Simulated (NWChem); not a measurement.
# Single-point calculation of AsH₃

The run: single-point calculation of AsH₃, multiplicity 3, SMILES [AsH3]. Method and program: PBE/cc-pVTZ, UKS (NWChem 7.3.0).

The run did not end well. The geometry is that of the parent species in another charge or spin state. The geometry comes from this level: PBE0-D4/def2-TZVP.

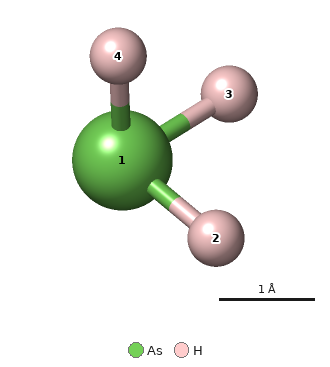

The structure (ball-and-stick view, seen at a tilt; atoms are numbered from 1 in the order of the input). Bond lengths as drawn: As–H 1.52 Å.

**Input file**
```
start struct
memory 2200 mb
charge 0
geometry units angstrom noautosym nocenter noautoz
   As    -0.215800     0.487600    -0.346000
   H      0.349900     0.630300     1.059400
   H     -1.068000    -0.705500     0.061100
   H      0.933900    -0.412500    -0.774500
end
basis spherical bse
   * library cc-pVTZ
end
dft
   xc xpbe96 cpbe96
   mult 3
   grid xfine
   convergence energy 1e-08
   iterations 100
   mulliken
   print low
end
task dft
```

Run as:
```bash
nwchem struct.nw > struct.out
```

**Log**
```
Northwest Computational Chemistry Package (NWChem) 7.3.0
             --------------------------------------------------------

           Job information
           ---------------

    nwchem branch   = 7.3.0
    use scalapack   = T
    input           = struct.nw
    prefix          = struct.
    data base       = ./struct.db
    status          = startup
    nproc           =        1

           Memory information
           ------------------

    heap     =     72089594 doubles =      550.0 Mbytes
    stack    =     72089599 doubles =      550.0 Mbytes
    global   =    144179200 doubles =     1100.0 Mbytes (distinct from heap & stack)
    total    =    288358393 doubles =     2200.0 Mbytes
    verify   = yes
    hardfail = no

           Directory information
           ---------------------

  0 permanent = .
  0 scratch   = .

                                NWChem Input Module
                                -------------------

 Scaling coordinates for geometry "geometry" by  1.889725989
 (inverse scale =  0.529177249)

                             Geometry "geometry" -> ""
                             -------------------------

 Output coordinates in angstroms (scale by  1.889725989 to convert to a.u.)

  No.       Tag          Charge          X              Y              Z
 ---- ---------------- ---------- -------------- -------------- --------------
    1 As                  33.0000    -0.21580000     0.48760000    -0.34600000
    2 H                    1.0000     0.34990000     0.63030000     1.05940000
    3 H                    1.0000    -1.06800000    -0.70550000     0.06110000
    4 H                    1.0000     0.93390000    -0.41250000    -0.77450000

      Atomic Mass
      -----------

      As                74.921600
      H                  1.007825

 Effective nuclear repulsion energy (a.u.)      35.1531804829

            Nuclear Dipole moment (a.u.)
            ----------------------------
        X                 Y               Z
 ---------------- ---------------- ----------------
   -13.0496917867    29.4855835724   -20.9230461456

            XYZ format geometry
            -------------------
     4
 geometry
 As                   -0.21580000     0.48760000    -0.34600000
 H                     0.34990000     0.63030000     1.05940000
 H                    -1.06800000    -0.70550000     0.06110000
 H                     0.93390000    -0.41250000    -0.77450000

 ==============================================================================
                                internuclear distances
 ------------------------------------------------------------------------------
       center one      |      center two      | atomic units |  angstroms
 ------------------------------------------------------------------------------
    2 H                |   1 As               |     2.87557  |     1.52169
    3 H                |   1 As               |     2.87553  |     1.52166
    4 H                |   1 As               |     2.87562  |     1.52171
 ------------------------------------------------------------------------------
                         number of included internuclear distances:          3
 ==============================================================================

 ==============================================================================
                                 internuclear angles
 ------------------------------------------------------------------------------
        center 1       |       center 2       |       center 3       |  degrees
 ------------------------------------------------------------------------------
    2 H                |   1 As               |   3 H                |    91.99
    2 H                |   1 As               |   4 H                |    91.99
    3 H                |   1 As               |   4 H                |    91.99
 ------------------------------------------------------------------------------
                            number of included internuclear angles:          3
 ==============================================================================

 Summary of "ao basis" -> "" (spherical)
 ------------------------------------------------------------------------------
       Tag                 Description            Shells   Functions and Types
 ---------------- ------------------------------  ------  ---------------------
 *                          cc-pVTZ                   on all atoms

  pbe96 is a nonlocal functional; adding pw91lda local functional.

                                 NWChem DFT Module
                                 -----------------

                      Basis "ao basis" -> "ao basis" (spherical)
                      -----
  [basis functions not shown]

 Summary of "ao basis" -> "ao basis" (spherical)
 ------------------------------------------------------------------------------
       Tag                 Description            Shells   Functions and Types
 ---------------- ------------------------------  ------  ---------------------
 As                         cc-pVTZ                 15       43   6s5p3d1f
 H                          cc-pVTZ                  6       14   3s2p1d

  Caching 1-el integrals
   Time after variat. SCF:      6.7

     ---------------------------------------------
      Total Density - Mulliken Population Analysis
     ---------------------------------------------

    Atom       Charge   Shell Charges
 -----------   ------   -------------------------------------------------------
    1 As  33    32.88   2.00  2.00  1.95  0.33  0.93  0.34  6.00  5.85  0.58  1.67  1.10  9.65  0.40  0.07  0.01
    2 H    1     1.14   0.23  0.52  0.38  0.00  0.01  0.00
    3 H    1     0.92   0.20  0.46  0.24  0.00  0.02  0.00
    4 H    1     1.06   0.22  0.50  0.33  0.00  0.01  0.00

     --------------------------------------------
      Spin Density - Mulliken Population Analysis
     --------------------------------------------

    Atom       Charge   Shell Charges
 -----------   ------   -------------------------------------------------------
    1 As  33     1.45  -0.00  0.00 -0.00  0.03  0.09  0.07 -0.00  0.00  0.13  0.48  0.62  0.00  0.02  0.01  0.00
    2 H    1     0.28   0.04  0.09  0.15  0.00 -0.01  0.00
    3 H    1     0.07   0.01  0.03  0.02  0.00  0.00  0.00
    4 H    1     0.20   0.03  0.07  0.11  0.00 -0.00  0.00
   Time prior to 1st pass:      6.7

           Memory utilization after 1st SCF pass:
           Heap Space remaining (MW):       35.57            35568482
          Stack Space remaining (MW):       72.09            72088748

   convergence    iter        energy       DeltaE   RMS-Dens  Diis-err    time
 ---------------- ----- ----------------- --------- --------- ---------  ------
 d= 0,ls=0.0,diis     1  -2237.1058373379 -2.27D+03  5.17D-02  1.14D-01    15.9
                                                     2.66D-03  9.81D-02
 d= 0,ls=0.5,diis     2  -2237.1109977509 -5.16D-03  3.66D-03  3.17D-02    25.0
                                                     1.03D-03  2.82D-02
 d= 0,ls=0.5,diis     3  -2237.1348165374 -2.38D-02  1.99D-03  3.27D-03    34.2
                                                     5.11D-04  4.45D-03
 d= 0,ls=0.5,diis     4  -2237.1384563996 -3.64D-03  1.32D-03  9.33D-04    43.4
                                                     3.21D-04  1.44D-03
 d= 0,ls=0.5,diis     5  -2237.1399866708 -1.53D-03  6.95D-04  1.41D-04    52.7
                                                     2.08D-04  4.65D-04
  Resetting Diis
 d= 0,ls=0.5,diis     6  -2237.1407022349 -7.16D-04  4.18D-04  4.37D-05    62.0
                                                     1.60D-04  2.98D-04
 d= 0,ls=0.5,diis     7  -2237.1411717698 -4.70D-04  3.90D-04  2.28D-05    71.3
                                                     1.36D-04  2.13D-04
 d= 0,ls=0.5,diis     8  -2237.1415127827 -3.41D-04  2.37D-04  2.13D-05    80.6
                                                     1.03D-04  1.38D-04
 d= 0,ls=0.5,diis     9  -2237.1417441355 -2.31D-04  1.86D-04  1.38D-05    89.9
                                                     8.35D-05  1.02D-04
 d= 0,ls=0.5,diis    10  -2237.1419066009 -1.62D-04  1.67D-04  9.32D-06    99.3
                                                     7.28D-05  8.59D-05
 d= 0,ls=0.5,diis    11  -2237.1420205210 -1.14D-04  1.23D-04  2.62D-05   108.7
                                                     6.09D-05  7.27D-05
 d= 0,ls=0.5,diis    12  -2237.1421071748 -8.67D-05  9.70D-05  2.83D-05   118.0
                                                     5.40D-05  5.79D-05
 d= 0,ls=0.5,diis    13  -2237.1421725351 -6.54D-05  7.45D-05  2.97D-05   127.3
                                                     4.61D-05  4.40D-05
 d= 0,ls=0.5,diis    14  -2237.1422231902 -5.07D-05  5.51D-05  2.44D-05   136.6
                                                     3.89D-05  3.21D-05
 d= 0,ls=0.5,diis    15  -2237.1422593259 -3.61D-05  4.44D-05  2.08D-05   146.0
                                                     3.32D-05  2.46D-05
 d= 0,ls=0.5,diis    16  -2237.1422867336 -2.74D-05  3.66D-05  1.65D-05   155.3
                                                     2.82D-05  1.83D-05
 d= 0,ls=0.5,diis    17  -2237.1423068960 -2.02D-05  3.23D-05  1.31D-05   164.7
                                                     2.41D-05  1.35D-05
 d= 0,ls=0.5,diis    18  -2237.1423221022 -1.52D-05  2.96D-05  9.73D-06   174.0
                                                     2.03D-05  9.81D-06
 d= 0,ls=0.5,diis    19  -2237.1423330179 -1.09D-05  2.74D-05  7.57D-06   183.4
                                                     1.73D-05  7.35D-06
 d= 0,ls=0.5,diis    20  -2237.1423411575 -8.14D-06  2.61D-05  5.77D-06   192.7
                                                     1.47D-05  5.45D-06
 d= 0,ls=0.5,diis    21  -2237.1423472276 -6.07D-06  2.56D-05  4.33D-06   202.1
                                                     1.24D-05  4.00D-06
 d= 0,ls=0.5,diis    22  -2237.1423516619 -4.43D-06  2.49D-05  3.42D-06   211.4
                                                     1.05D-05  2.99D-06
 d= 0,ls=0.5,diis    23  -2237.1423549814 -3.32D-06  2.45D-05  2.64D-06   220.8
                                                     9.04D-06  2.24D-06
 d= 0,ls=0.5,diis    24  -2237.1423575119 -2.53D-06  2.45D-05  2.07D-06   230.1
                                                     7.65D-06  1.67D-06
 d= 0,ls=0.5,diis    25  -2237.1423594013 -1.89D-06  2.41D-05  1.68D-06   239.5
                                                     6.55D-06  1.27D-06
 d= 0,ls=0.5,diis    26  -2237.1423608684 -1.47D-06  2.39D-05  1.39D-06   248.9
                                                     5.60D-06  9.64D-07
 d= 0,ls=0.5,diis    27  -2237.1423620019 -1.13D-06  2.34D-05  1.20D-06   258.2
                                                     4.78D-06  7.45D-07
 d= 0,ls=0.5,diis    28  -2237.1423629288 -9.27D-07  2.29D-05  1.01D-06   267.6
                                                     4.08D-06  5.67D-07
 d= 0,ls=0.5,diis    29  -2237.1423637252 -7.96D-07  2.33D-05  7.52D-07   276.9
                                                     3.51D-06  4.14D-07
 d= 0,ls=0.5,diis    30  -2237.1423643588 -6.34D-07  2.28D-05  5.76D-07   286.2
                                                     2.83D-06  3.34D-07
 d= 0,ls=0.5,diis    31  -2237.1423649003 -5.41D-07  2.23D-05  4.59D-07   295.4
                                                     2.39D-06  2.47D-07
 d= 0,ls=0.5,diis    32  -2237.1423653697 -4.69D-07  2.23D-05  3.67D-07   304.7
                                                     2.01D-06  1.78D-07
 d= 0,ls=0.5,diis    33  -2237.1423657696 -4.00D-07  2.19D-05  3.11D-07   314.0
                                                     1.65D-06  1.42D-07
 d= 0,ls=0.5,diis    34  -2237.1423661325 -3.63D-07  2.21D-05  2.66D-07   323.3
                                                     1.57D-06  1.07D-07
 d= 0,ls=0.5,diis    35  -2237.1423664530 -3.20D-07  2.14D-05  2.46D-07   332.5
                                                     1.17D-06  9.97D-08
 d= 0,ls=0.5,diis    36  -2237.1423667686 -3.16D-07  2.22D-05  2.13D-07   341.7
                                                     1.71D-06  6.45D-08
 d= 0,ls=0.5,diis    37  -2237.1423670440 -2.75D-07  2.19D-05  2.12D-07   351.1
                                                     1.16D-06  8.72D-08
 d= 0,ls=0.5,diis    38  -2237.1423673219 -2.78D-07  2.15D-05  2.02D-07   360.3
                                                     9.03D-07  7.85D-08
 d= 0,ls=0.5,diis    39  -2237.1423675960 -2.74D-07  2.26D-05  1.89D-07   369.6
                                                     1.96D-06  6.37D-08
```

**What the run reported**

- outcome: stopped at the time limit
- hardware: 1 thread of Intel Xeon @ 3.80GHz (Skylake/Cascade Lake), 16 GiB of memory available, shared host
- wall time: 6.2 min
- peak memory: 0.14 GiB

**Diagnosis**

The run was cut off by its time limit, so the output is incomplete.
